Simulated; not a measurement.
# Calculations on Si₂NH₇O

### Relaxation

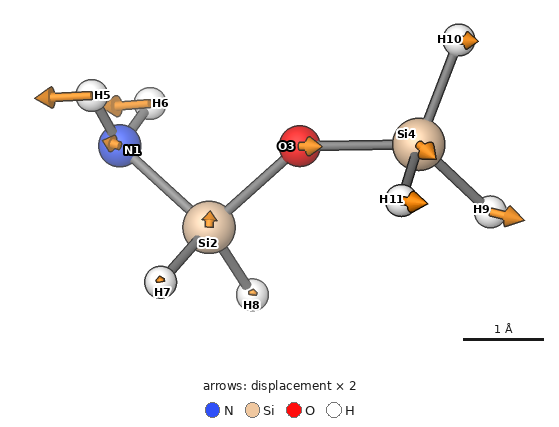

A relaxation of Si₂NH₇O (coarse preliminary run). The starting structure is drawn; orange arrows show the displacements, magnified 2 times. The two geometries are superimposed by the best rigid fit.

The picture is a ball-and-stick view, seen at a tilt.

Computed with an electronic-structure code, RKS PBE-D4/def2-SVP. (force threshold 0.03 eV/Å; at most 250 steps)

### Which element moves most?

Hydrogen: up to 0.39 Å, against 0.19 Å for silicon.

### What happened in the run?

The atom that moves furthest after the best rigid fit is H5 (0.39 Å). Largest moves by element: H 0.39 Å, Si 0.19 Å, O 0.17 Å, N 0.14 Å. Some distances before and after: Si4–H10 1.421 → 1.502 Å, Si2–O3 1.615 → 1.684 Å, N1–Si2 1.664 → 1.727 Å, Si4–H9 1.451 → 1.507 Å. Among the angles between lasting bonds that change: N1–Si2–O3 102.6° → 113.9°, Si2–N1–H5 111.1° → 119.4°, Si2–N1–H6 112.3° → 119.4°. The optimiser took 7 steps.

### Relaxation

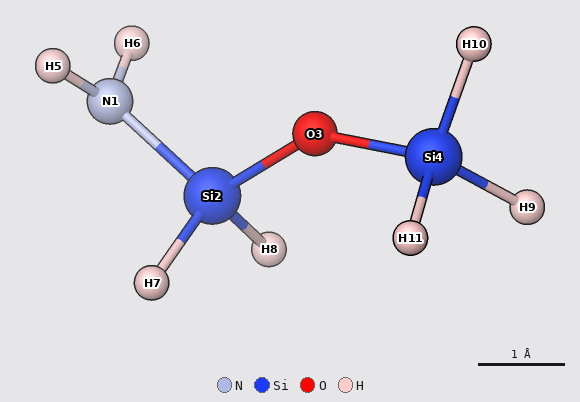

Starting structure of Si$_{2}$NH$_{7}$O. The picture is a ball-and-stick view, seen at a tilt.

Theory: RKS PBE0-D4/def2-TZVP.

The input:
```yaml
crystal:
  periodic: [false, false, false]
  atoms:
    - {symbol: N, position_ang: [-0.514381, 2.345111, -0.230834]}
    - {symbol: Si, position_ang: [-0.855791, 0.652201, -0.262446]}
    - {symbol: O, position_ang: [0.464222, -0.317044, 0.128151]}
    - {symbol: Si, position_ang: [0.986673, -1.887490, 0.343808]}
    - {symbol: H, position_ang: [-0.351501, 2.808017, 0.666812]}
    - {symbol: H, position_ang: [0.085988, 2.749770, -0.953584]}
    - {symbol: H, position_ang: [-1.937082, 0.395017, 0.748448]}
    - {symbol: H, position_ang: [-1.288504, 0.308348, -1.659257]}
    - {symbol: H, position_ang: [0.832059, -2.686829, -0.924562]}
    - {symbol: H, position_ang: [2.438506, -1.853329, 0.727538]}
    - {symbol: H, position_ang: [0.205210, -2.570673, 1.436627]}
basis:
  gaussian: {orbitals: def2-TZVP}
hamiltonian: {xc: pbe0, dispersion: d4}
relax: {f_tol: 0.005, max_steps: 200}
```

Q: Predict the outcome.

A: The energy falls by 0.088 eV in 5 accepted moves (6 points after the start). The largest force component goes from 0.67 to 0.003 eV/Å. The line search rejected the trial step at point 4 of the run, counted from 0. The atom that moves furthest after the best rigid fit is N1 (0.076 Å). By element the largest moves are N 0.076 Å, H 0.075 Å, O 0.066 Å, Si 0.027 Å. Some distances before and after: Si2–O3 1.684 → 1.640 Å, O3–Si4 1.669 → 1.630 Å, N1–Si2 1.727 → 1.701 Å, Si4–H11 1.507 → 1.487 Å. Among the angles between lasting bonds that change: Si2–O3–Si4 144.8° → 148.8°. The run took about 120 core-seconds on a shared host.

The structure at the end:

```xyz
11

N    -0.4597    2.2952   -0.2140
Si   -0.8421    0.6382   -0.2579
O     0.4105   -0.3525    0.1139
Si    0.9704   -1.8666    0.3385
H    -0.3521    2.7837    0.6594
H     0.0785    2.7267   -0.9471
H    -1.9157    0.4006    0.7381
H    -1.2764    0.3164   -1.6394
H     0.8358   -2.6630   -0.9103
H     2.4032   -1.7885    0.7169
H     0.2131   -2.5471    1.4227
```

The end point in the same view:

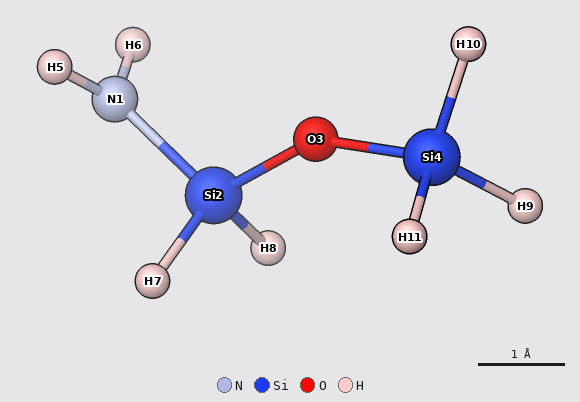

### A change

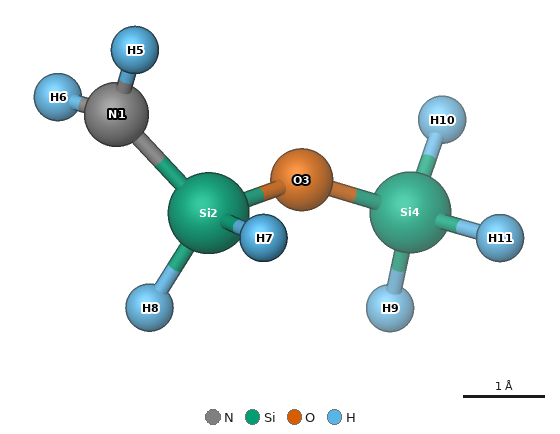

This is Si₂NH₇O. The picture is a ball-and-stick view, seen at a tilt.

These are results of an electronic-structure code, RKS PBE0-D4/def2-TZVPP, not measurements.

Change: All atoms are moved at random (σ = 0.02 Å) from the PBE0-D4/def2-TZVP minimum.

The input:
```yaml
crystal:
  periodic: [false, false, false]
  atoms:
    - {symbol: N, position_ang: [-0.475527, 2.303078, -0.204320]}
    - {symbol: Si, position_ang: [-0.834413, 0.661362, -0.272669]}
    - {symbol: O, position_ang: [0.402271, -0.344587, 0.130711]}
    - {symbol: Si, position_ang: [0.956056, -1.869423, 0.342761]}
    - {symbol: H, position_ang: [-0.352794, 2.768489, 0.680480]}
    - {symbol: H, position_ang: [0.090072, 2.698914, -0.925280]}
    - {symbol: H, position_ang: [-1.924885, 0.424379, 0.719574]}
    - {symbol: H, position_ang: [-1.272661, 0.344332, -1.645267]}
    - {symbol: H, position_ang: [0.846838, -2.672221, -0.893913]}
    - {symbol: H, position_ang: [2.415834, -1.764652, 0.732758]}
    - {symbol: H, position_ang: [0.233424, -2.574625, 1.427575]}
basis:
  gaussian: {orbitals: def2-TZVPP}
hamiltonian: {xc: pbe0, dispersion: d4}
output: {forces: true}
```

Q: Predict the response.

A: The energy rises by 3.04 kJ/mol. The largest force is 0.95 eV/Å, on Si2. The forces point partly back along the displacements (cosine −0.51). At other levels of theory the same distortion costs 3.04 kJ/mol (RKS PBE-D4/def2-TZVPP), 3.10 kJ/mol (RKS r2SCAN-D4/def2-TZVPP), 3.43 kJ/mol (RKS wB97M-V/def2-TZVPP), 3.35 kJ/mol (RHF-CCSD(T), frozen core/def2-TZVPP). Some distances before and after: Si4–H10 1.484 → 1.515 Å, N1–Si2 1.701 → 1.682 Å, Si2–H7 1.484 → 1.493 Å, Si4–H9 1.487 → 1.478 Å. Among the angles between lasting bonds that change: Si2–N1–H6 121.3° → 118.6°.

### A change

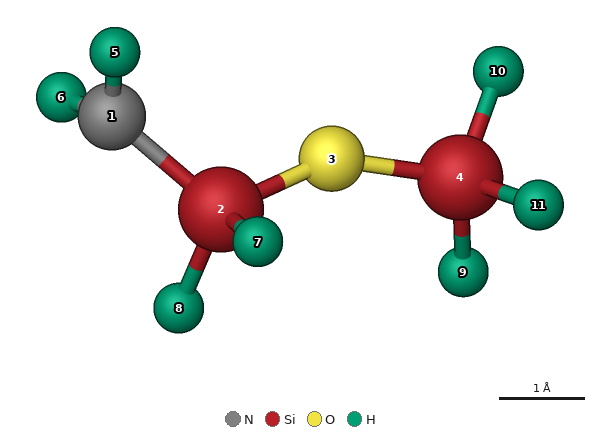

Reference structure: Si$_{2}$NH$_{7}$O. The picture is a ball-and-stick view, seen at a tilt.

Theory: RKS r2SCAN-D4/def2-TZVPP.

Now this is done to it. All atoms are moved at random (σ = 0.04 Å) from the PBE0-D4/def2-TZVP minimum.

**Predict the response.**

The energy rises by 6.47 kcal/mol. The largest force is 2.8 eV/Å, on Si4. The forces point partly back along the displacements (cosine −0.54). At other levels of theory the same distortion costs 7.55 kcal/mol (RKS PBE-D4/def2-TZVPP), 6.48 kcal/mol (RKS PBE0-D4/def2-TZVPP), 5.86 kcal/mol (RKS wB97M-V/def2-TZVPP), 6.40 kcal/mol (RHF-CCSD(T), frozen core/def2-TZVPP). Some distances before and after: Si4–H11 1.487 → 1.373 Å, N1–H5 1.007 → 0.958 Å, N1–Si2 1.701 → 1.674 Å, Si2–O3 1.640 → 1.663 Å. Among the angles between lasting bonds that change: H9–Si4–H11 108.7° → 115.2°, H5–N1–H6 111.5° → 115.3°.

Drawn alike, the variant:

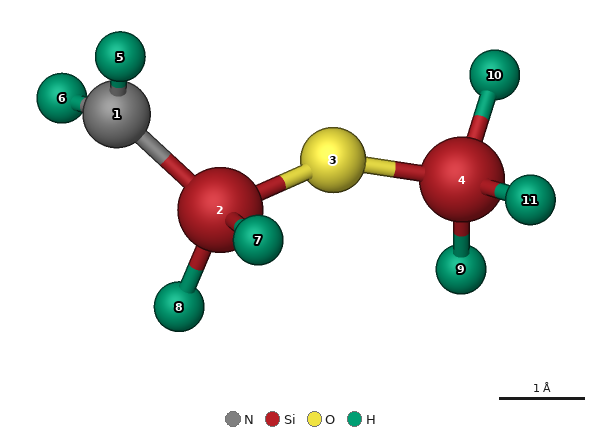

### Distortion

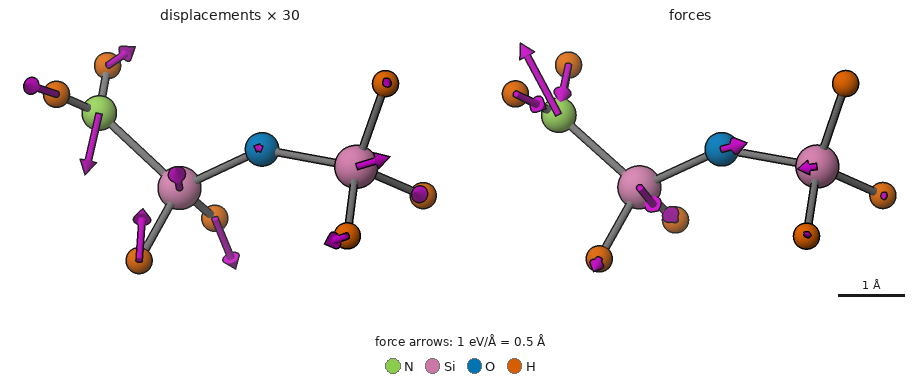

Left: Si2NH7O, with purple arrows for the displacements applied to it. Right: the displaced structure with the computed forces. Style: ball-and-stick. Shown at a tilt.

Method: RKS wB97M-V/def2-TZVPP.

**Describe the distortion and the response.**

All atoms are moved at random (σ = 0.02 Å) from the PBE0-D4/def2-TZVP minimum. Energy change: +0.127 eV. The largest force is 2.5 eV/Å, on the N atom. The forces mostly point back along the displacements (cosine −0.74). At other levels of theory the same distortion costs 0.107 eV (RKS PBE-D4/def2-TZVPP), 0.125 eV (RKS r2SCAN-D4/def2-TZVPP), 0.130 eV (RKS PBE0-D4/def2-TZVPP), 0.127 eV (RHF-CCSD(T), frozen core/def2-TZVPP). Among the bonded contacts that change: H–Si 1.485 → 1.446 to 1.536 Å, H–N 1.007 → 1.044 to 1.048 Å, N–Si 1.701 → 1.681 Å, O–Si 1.635 → 1.622 to 1.650 Å.
